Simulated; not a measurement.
Single-point calculation, with input and output: LuAs

System: LuAs (Fm-3m, 2 atoms in the cell).
Method: DFT, PBE, plane waves, PAW, no spin polarisation.

The structure was built on a prototype by a generator. Some settings of this run were made unusual or wrong on purpose. The geometry comes from this level: r2SCAN. Figures and captions count atoms from 1; the log counts them from 0 in places.

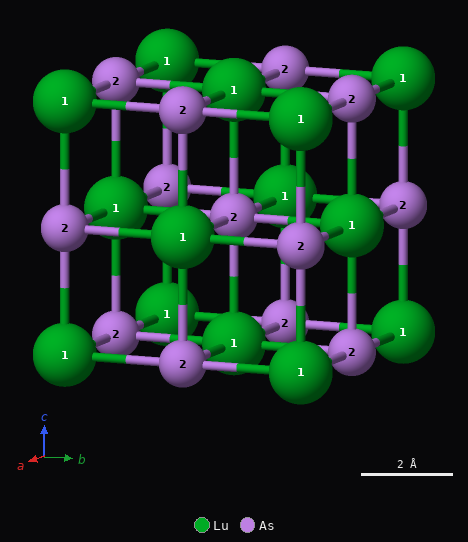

*The structure (ball-and-stick view of the cell 4 times as large as that of the calculation, set on its symmetry axes, seen slightly off an axis; atoms are numbered from 1 in the order of the input). An atom can appear more than once, as a periodic image.*

**The input**
```yaml
crystal:
  lattice:
    - [0.0, 2.8392850282, 2.8392850282]
    - [2.8392850282, 0.0, 2.8392850282]
    - [2.8392850282, 2.8392850282, 0.0]
  atoms:
    - { symbol: Lu, position: [0.0, 0.0, 0.0] }
    - { symbol: As, position: [0.5, 0.5, 0.5] }
kpoints:
  mp_grid: { grid: [6, 6, 6] }
hamiltonian:
  xc: pbe
scf:
  occupations: { method: fermi_dirac, width: 0.02 }
output:
  optics:
    e_range: [0.5, 10]
    de: 0.2
    sigma: 5
    scissors: 0
    scheme: gaussian
    drude_damping: 0.02
    bands: { spectra_wanted_up_to: 10 }
  write_density: true
  write_potential: true
  elf: true
  volumetric_format: npy
```

Hardware: 4 threads of Arm Neoverse V2, 24 GiB of memory available, shared host.

Command:
```bash
dft run input.yaml --threads 4 --pin off --max-ram 3686MiB --backend cpu --events-out ev --progress --plain --runs-dir out
```

**The program's output**
```
Engine: dft, aarch64-unknown-linux-gnu
Pseudopotentials: kind: paw
Pseudopotential: Lu, paw, valence charge 25, recommended cutoff 420 eV (normal), Lu.paw
Pseudopotential: As, paw, valence charge 15, recommended cutoff 420 eV (normal), As.paw
Functional definition: PBE
  parameter kappa = 0.804
  parameter beta = 0.06672455060314922
  exchange = pbe_x(kappa = kappa, mu = beta*pi^2/3)
  correlation = pbe_c(beta = beta)
Crystal: 2 atoms, lattice volume = 45.778 Å³
Basis set: ecut = 420 eV, 893 PW (Γ)
Bands: 24, of which v1, the nominal top of the filled ones, is band 20 counted from 1 (19 counted from 0)
Symmetry: 48 space group operations
Space group: Fm-3m (ITA 225), of the structure as read, at distance tolerance 3.6e-5 Å
k-points: 16 of 216
Non-local potential: Lu, projectors of the file, l = 0: 3, l = 1: 2, l = 2: 2, l = 3: 3
Non-local potential: As, projectors of the file, l = 0: 2, l = 1: 2, l = 2: 3, l = 3: 1
PAW form: soft (Blöchl's): semilocal exchange-correlation on the pseudo side does not see the compensation charge
PAW one-centre angular grid: Lu, 590 points (default); XC on 64 Gauss nodes
PAW one-centre angular grid: As, 590 points (default); XC on 64 Gauss nodes
Initial density: superposition of atomic densities (neutral atoms: chi_scale 0, normalization atom), corrected by the library's trained network
Initial wavefunctions: pseudopotential atomic-orbital guess
Functional: x = pbe(κ = 0.804, μ = 0.2195149727645171), c = pbe(β = 0.06672455060314922)
SCF iter   1: F=—  HF=-19591.426553 eV  |F-HF|=—  |Δ(HF+E_count)|=         —  Δρ=1.36e-3  dr2=1.57e-3  ethr=1.77e-3  ⟨swp⟩=5.1  Hψ=1834  notcnv=0
preconditioner: auto → none  [insulator: Δε(μ)=0.228 eV  Ē_g=12.968 eV  σ=0.020 eV  W_gap=0.99  n_scr=14 (ndim 8)  ℏωp=29.0 eV  f_vac=0.000  D(μ)=0.03/eV (n_scr^D=0)  ε∞_Penn≈6.0]
SCF iter   2: F=—  HF=-19591.424262 eV  |F-HF|=—  |Δ(HF+E_count)|=   2.29e-3  Δρ=6.51e-4  dr2=1.65e-4  ethr=3.91e-6  ⟨swp⟩=2.9  Hψ=1212  notcnv=0  defer=1
SCF iter   3: F=—  HF=-19591.424198 eV  |F-HF|=—  |Δ(HF+E_count)|=   6.44e-5  Δρ=3.15e-4  dr2=2.70e-5  ethr=4.12e-7  ⟨swp⟩=2.9  Hψ=914  notcnv=0  defer=1
SCF iter   4: F=—  HF=-19591.424205 eV  |F-HF|=—  |Δ(HF+E_count)|=   6.48e-6  Δρ=1.63e-4  dr2=6.44e-6  ethr=6.75e-8  ⟨swp⟩=2.1  Hψ=714  notcnv=0  defer=1
SCF iter   5: F=—  HF=-19591.424210 eV  |F-HF|=—  |Δ(HF+E_count)|=   5.44e-6  Δρ=4.59e-5  dr2=4.58e-7  ethr=1.61e-8  ⟨swp⟩=2.0  Hψ=611  notcnv=0  defer=1
SCF iter   6: F=—  HF=-19591.424209 eV  |F-HF|=—  |Δ(HF+E_count)|=   1.43e-6  Δρ=5.88e-6  dr2=9.52e-9  ethr=1.15e-9  ⟨swp⟩=2.1  Hψ=660  notcnv=0  defer=1
SCF iter   7: F=—  HF=-19591.424209 eV  |F-HF|=—  |Δ(HF+E_count)|=   1.27e-8  Δρ=1.27e-6  dr2=4.47e-10  ethr=2.38e-11  ⟨swp⟩=2.9  Hψ=812  notcnv=0  defer=1
SCF iter   8: F=—  HF=-19591.424209 eV  |F-HF|=—  |Δ(HF+E_count)|=  1.46e-11  Δρ=4.55e-7  dr2=5.56e-11  ethr=1.12e-12  ⟨swp⟩=2.2  Hψ=695  notcnv=0  defer=1
SCF iter   9: F=-19591.424209 eV  HF=-19591.424209 eV  |F-HF|=3.64e-12  |Δ(HF+E_count)|=  2.55e-11  Δρ=3.45e-8  dr2=2.58e-13  ethr=1.00e-12  ⟨swp⟩=4.8  Hψ=1414  notcnv=0
SCF 1 converged in 9 iterations: F = -19591.424209 eV  dr2 = 2.58e-13
  greatest PAW one-centre occupation: 0.999 electrons in one spin orbital (limit 2), on the As atom at site 1 (counted from 0), in its partial waves of l = 2
NSCF: frozen V_eff on 16 k-points
Optics k sum: 0 of 16 k-points
Optics k sum: 1 of 16 k-points
Optics k sum: 2 of 16 k-points
Optics k sum: 3 of 16 k-points
Optics k sum: 4 of 16 k-points
Optics k sum: 5 of 16 k-points
Optics k sum: 6 of 16 k-points
Optics k sum: 7 of 16 k-points
Optics k sum: 8 of 16 k-points
Optics k sum: 9 of 16 k-points
Optics k sum: 10 of 16 k-points
Optics k sum: 11 of 16 k-points
Optics k sum: 12 of 16 k-points
Optics k sum: 13 of 16 k-points
Optics k sum: 14 of 16 k-points
Optics k sum: 15 of 16 k-points
Optics k sum: 16 of 16 k-points
Optics k sum: 0 of 16 k-points
Optics k sum: 1 of 16 k-points
Optics k sum: 2 of 16 k-points
Optics k sum: 3 of 16 k-points
Optics k sum: 4 of 16 k-points
Optics k sum: 5 of 16 k-points
Optics k sum: 6 of 16 k-points
Optics k sum: 7 of 16 k-points
Optics k sum: 8 of 16 k-points
Optics k sum: 9 of 16 k-points
Optics k sum: 10 of 16 k-points
Optics k sum: 11 of 16 k-points
Optics k sum: 12 of 16 k-points
Optics k sum: 13 of 16 k-points
Optics k sum: 14 of 16 k-points
Optics k sum: 15 of 16 k-points
Optics k sum: 16 of 16 k-points
Optics k sum: 0 of 16 k-points
Optics k sum: 1 of 16 k-points
Optics k sum: 2 of 16 k-points
Optics k sum: 3 of 16 k-points
Optics k sum: 4 of 16 k-points
Optics k sum: 5 of 16 k-points
Optics k sum: 6 of 16 k-points
Optics k sum: 7 of 16 k-points
Optics k sum: 8 of 16 k-points
Optics k sum: 9 of 16 k-points
Optics k sum: 10 of 16 k-points
Optics k sum: 11 of 16 k-points
Optics k sum: 12 of 16 k-points
Optics k sum: 13 of 16 k-points
Optics k sum: 14 of 16 k-points
Optics k sum: 15 of 16 k-points
Optics k sum: 16 of 16 k-points
Optics k sum: 0 of 16 k-points
Optics k sum: 1 of 16 k-points
Optics k sum: 2 of 16 k-points
Optics k sum: 3 of 16 k-points
Optics k sum: 4 of 16 k-points
Optics k sum: 5 of 16 k-points
Optics k sum: 6 of 16 k-points
Optics k sum: 7 of 16 k-points
Optics k sum: 8 of 16 k-points
Optics k sum: 9 of 16 k-points
Optics k sum: 10 of 16 k-points
Optics k sum: 11 of 16 k-points
Optics k sum: 12 of 16 k-points
Optics k sum: 13 of 16 k-points
Optics k sum: 14 of 16 k-points
Optics k sum: 15 of 16 k-points
Optics k sum: 16 of 16 k-points
Optics k sum: 0 of 16 k-points
Optics k sum: 1 of 16 k-points
Optics k sum: 2 of 16 k-points
Optics k sum: 3 of 16 k-points
Optics k sum: 4 of 16 k-points
Optics k sum: 5 of 16 k-points
Optics k sum: 6 of 16 k-points
Optics k sum: 7 of 16 k-points
Optics k sum: 8 of 16 k-points
Optics k sum: 9 of 16 k-points
Optics k sum: 10 of 16 k-points
Optics k sum: 11 of 16 k-points
Optics k sum: 12 of 16 k-points
Optics k sum: 13 of 16 k-points
Optics k sum: 14 of 16 k-points
Optics k sum: 15 of 16 k-points
Optics k sum: 16 of 16 k-points
Optics k sum: 0 of 16 k-points
Optics k sum: 1 of 16 k-points
Optics k sum: 2 of 16 k-points
Optics k sum: 3 of 16 k-points
Optics k sum: 4 of 16 k-points
Optics k sum: 5 of 16 k-points
Optics k sum: 6 of 16 k-points
Optics k sum: 7 of 16 k-points
Optics k sum: 8 of 16 k-points
Optics k sum: 9 of 16 k-points
Optics k sum: 10 of 16 k-points
Optics k sum: 11 of 16 k-points
Optics k sum: 12 of 16 k-points
Optics k sum: 13 of 16 k-points
Optics k sum: 14 of 16 k-points
Optics k sum: 15 of 16 k-points
Optics k sum: 16 of 16 k-points
output.optics: what the bands over the 54 summed would add to eps1, eps2 and the energy-loss function is held between a lower and an upper bound (4 Lanczos steps). eps1, eps2 and their loss function (loss_summed_bands) are given on every row as the summed bands alone make them. Along an axis, on a row where the two bounds hold the loss function to about 1 % of the greater of itself and 0.5 % of |1/eps|, its cell (loss_completed) is given, with the completed eps1 and eps2 that it is formed of (a cell that is left empty reads nan in the table and null in the record). The two bounds hold it so along every axis on all 48 rows up to 10.000 eV. The run works to bound the rows up to 10.000 eV and no higher ones: a peak of the loss function over that energy may be left empty with no warning. To have the run work for it, set output.optics.bands.spectra_wanted_up_to to a higher energy. perfect_screening_sum, loss_f_sum_n_eff and, beside carriers, perfect_screening_limit are those of loss_summed_bands: over the bounded function the two sums would run over rows that are not all bounded, and lack what the bands left out lay past the top of the energy grid. Bounded is said of the bands left out alone, which are those that the basis at basis.ecutwfc holds: it says nothing of that cutoff, of the k-point mesh, of what the sum inside its cells errs by (eps2_relative_error), of the factors of all_electron_strengths, nor of how far the SCF is converged. The bands left out are taken at the k-points, and what their mean over the points' cells stands off that by is in neither bound: the run's estimate of it, which the test of a row counts in, is 0.01 % of |eps| at the most among the values given; where the mean stood off by over 0.5 % the points' spread read 0.1 to 3 times that
SCF converged after 9 iterations
Free energy (F): -19591.424209 eV
Harris-Foulkes:  -19591.424209 eV  (|F-HF|=3.64e-12)
Internal energy: -19591.424105 eV  (E = F + TS)
E sigma→0 (E₀):  -19591.424157 eV
Entropy (-TS):   -0.000104 eV (-0.052 meV/atom)
Fermi energy:    13.274391 eV
--- Per-component energies (eV) ---
  E_band       = -180.879623
  E_kinetic    = 523.793262
  E_local      = -8213.846972  (includes V_loc(G=0)·N_el)
  E_nonlocal   = -95.276867
  E_hartree    = 3679.413898
  E_xc         = -299.204797
  E_vxc        = -340.004807  (∫ρ·V_xc dr)
  E_paw        = -9208.903869  (= ΣΔE_a)
  E_vpaw       = 585.627897  (= ΣTr[D̂ρ^β])
  E_aug_tail   = 0.000032  (compensation charges beyond the density's cutoff)
  E_ewald      = -5977.398791
  E_smearing   = -0.000104  (= −TS)
  E_closure    = 0.000000  (closes the sum)
  Σ components = -19591.424209   (vs F -19591.424209, Δ=0.00e0)
--- Band table (eV; the first three rows and the last of 16) ---
  k-point 0: bands = ["-42.5830", "-21.0265", "-21.0265", "-21.0105", "-21.0105", "-21.0105", "-13.2345", "-13.2345", "-13.2345", "1.9236", "8.6020", "8.6020", "8.6020", "8.6367", "8.6821", "8.6821", "8.6821", "14.1270", "14.1270", "14.1270", "15.0191", "15.0191", "15.0191", "15.9100"]
  k-point 1: bands = ["-42.5821", "-21.0270", "-21.0270", "-21.0105", "-21.0103", "-21.0103", "-13.2690", "-13.2363", "-13.2363", "2.2601", "8.5925", "8.6157", "8.6157", "8.6418", "8.6740", "8.6740", "8.6824", "11.9241", "12.9102", "12.9102", "15.4583", "15.5528", "15.5528", "17.5574"]
  k-point 2: bands = ["-42.5803", "-21.0280", "-21.0280", "-21.0103", "-21.0098", "-21.0098", "-13.3367", "-13.2398", "-13.2398", "3.0830", "8.5657", "8.6471", "8.6471", "8.6521", "8.6610", "8.6610", "8.6832", "9.6026", "11.7902", "11.7902", "16.0237", "16.7071", "16.7071", "19.6517"]
  k-point 15: bands = ["-42.5783", "-21.0270", "-21.0258", "-21.0105", "-21.0093", "-21.0086", "-13.3306", "-13.2970", "-13.2800", "3.4390", "8.6214", "8.6332", "8.6514", "8.6629", "8.6645", "8.6684", "8.6773", "10.4142", "11.1478", "11.2037", "15.2079", "16.8009", "17.6927", "18.5829"]
```

**File optics_head.txt**
```
# E[eV]	eps2_interband_xx	eps2_interband_yy	eps2_interband_zz	eps2_interband_xy	eps2_interband_xz	eps2_interband_yz	eps1_interband_xx	eps1_interband_yy	eps1_interband_zz	eps1_interband_xy	eps1_interband_xz	eps1_interband_yz	eps2_xx	eps2_yy	eps2_zz	eps2_xy	eps2_xz	eps2_yz	eps1_xx	eps1_yy	eps1_zz	eps1
# format = dft-optics/6
# intraband_term = drude
# n_periodic_directions = 3
# eps1_interband_at_0(xx yy zz xy xz yz) = 10.418990 10.418990 10.418990 0.000000 -0.000000 -0.000000
# eps1_interband_at_0_completed(xx yy zz) = 10.470469 10.470469 10.470469
# k_sum = mesh_cells
# eps2_relative_error = 0.0000
# drude_weight_relative_error = 0.0406
# eps1_interband_at_0_relative_error = 0.0037
# f_sum_interband_n_eff(xx yy zz) = 18.009735 18.009735 18.009735
# f_sum_interband_n_eff_momentum_only(xx yy zz) = 15.092280 15.092280 15.092280
# fermi_ev = 13.508640
# fermi_mp_grid = 6 6 6
# fermi_mp_shift = 0 0 0
# occupation_method = fermi_dirac
# smearing_width_ev = 2e-2
# drude_damping_ev = 2e-2
# drude_plasma_energy_squared_ev2(xx yy zz xy xz yz) = 7.022471 7.022471 7.022471 0.000000 0.000000 -0.000000
# drude_plasma_energy_ev(xx yy zz) = 2.649995 2.649995 2.649995
# f_sum_intraband_n_eff(xx yy zz) = 0.233148 0.233148 0.233148
# unresolved_interband_energy_squared_ev2(xx yy zz xy xz yz) = 0.000000 0.000000 0.000000 0.000000 0.000000 0.000000
# f_sum_unresolved_interband_n_eff(xx yy zz) = 0.000000 0.000000 0.000000
# f_sum_n_eff(xx yy zz) = 18.242883 18.242883 18.242883 of n_electrons = 40.000000
# loss_f_sum_n_eff(xx yy zz) = 18.242971 18.242971 18.242971
# perfect_screening_sum(xx yy zz) = 1.000000 1.000000 1.000000
# perfect_screening_sum_on_rows(xx yy zz) = 1.011679 1.011679 1.011679
# perfect_screening_limit(xx yy zz) = 1.000000 1.000000 1.000000
# the maxima of the summed bands' own loss function (the loss_summed_bands columns) are measured between the rows too: peak_sampling_summed_bands says what part of their heights the rows count for, and missed_extrema_summed_bands lists those of which they count for under four fifths, the half width
# peak_sampling_summed_bands_xx(least_part_sampled least_sampled_at_ev n_extrema n_missed) = 8.898455e-1 0.8282683068876462 1 0
# peak_sampling_summed_bands_yy(least_part_sampled least_sampled_at_ev n_extrema n_missed) = 8.898455e-1 0.8282683068876465 1 0
# peak_sampling_summed_bands_zz(least_part_sampled least_sampled_at_ev n_extrema n_missed) = 8.898455e-1 0.8282683068876462 1 0
# peak_sampling_completed and missed_extrema_completed say the same of the loss function that is bounded in the bands left out (the loss_completed columns), of its maxima between two points that are bounded alone
# peak_sampling_completed_xx(least_part_sampled least_sampled_at_ev n_extrema n_missed) = 9.032653e-1 0.8261765118991751 1 0
# peak_sampling_completed_yy(least_part_sampled least_sampled_at_ev n_extrema n_missed) = 9.032653e-1 0.8261765118991748 1 0
# peak_sampling_completed_zz(least_part_sampled least_sampled_at_ev n_extrema n_missed) = 9.032653e-1 0.8261765118991753 1 0
# n_bands = 54
# n_bands_set_by = photon_energy
# the loss_summed_bands columns' heights are not shown to be converged in n_bands (drawn for output.optics.bands)
# valid_up_to_ev = 21.366706
# evaluated_top_ev = 121.600000
# all_electron_strengths = true
# band_completion = completed
# the eps1, eps2 and loss_summed_bands columns, and eps_inf_summed_bands or eps1_interband_at_0, are the summed bands' own on every row. eps_inf is eps_inf_completed where that is given along all three axes. loss_summed_bands is the loss function of that eps1 and eps2 (beside carriers the total's).
# response = whole
# tolerance = 0.01
# method = lanczos_chains
# lanczos_steps = 4
# chains_run = together
# ended_by = wanted_rows_settled
# boundable_up_to_ev = 21.366706
# wanted_up_to_ev = 10.000000
# the run works to bound the rows up to wanted_up_to_ev and no higher ones, so that a peak of the completed columns over that energy may read nan with no warning: a higher spectra_wanted_up_to under output.optics.bands (a deck at auto types it in the place of auto) has the run work for it too
# change_inside_cells = 0.0001 (estimated)
# the bands left out are taken at the k-points, and what their mean over the points' cells stands off that by is in neither bound: this much, as a part of |eps| at the most among the values given, which the test of a row counts in (under method = linear_solves it holds an estimate of how far a sum a
# bound_at_0(xx yy zz) = bounded bounded bounded
# rows_by_bound_xx(bounded bounds_too_wide limited_by_band_error limited_by_mesh_spread above_boundable_range not_finite) = 48 0 0 0 0 0
# rows_by_bound_yy(bounded bounds_too_wide limited_by_band_error limited_by_mesh_spread above_boundable_range not_finite) = 48 0 0 0 0 0
# rows_by_bound_zz(bounded bounds_too_wide limited_by_band_error limited_by_mesh_spread above_boundable_range not_finite) = 48 0 0 0 0 0
# bounded_ranges_ev_xx = 0.600000-10.000000
# bounded_ranges_ev_yy = 0.600000-10.000000
# bounded_ranges_ev_zz = 0.600000-10.000000
```

**What the run reported**

```csv
quantity,value
outcome,converged
space group (tolerance 0.01 Å),Fm-3m (225)
electrons treated,40
free energy,−19591.4242 eV
Fermi energy,13.274 eV
band gap,none (metallic)
wall time,16 s (CPU time 61 s)
peak memory,0.72 GiB
```

Some settings of this run were drawn to be unusual or wrong. It converged; results that depend on the unusual settings are not reference values. Warnings of the run: the optical spectrum is taken on partly filled bands.
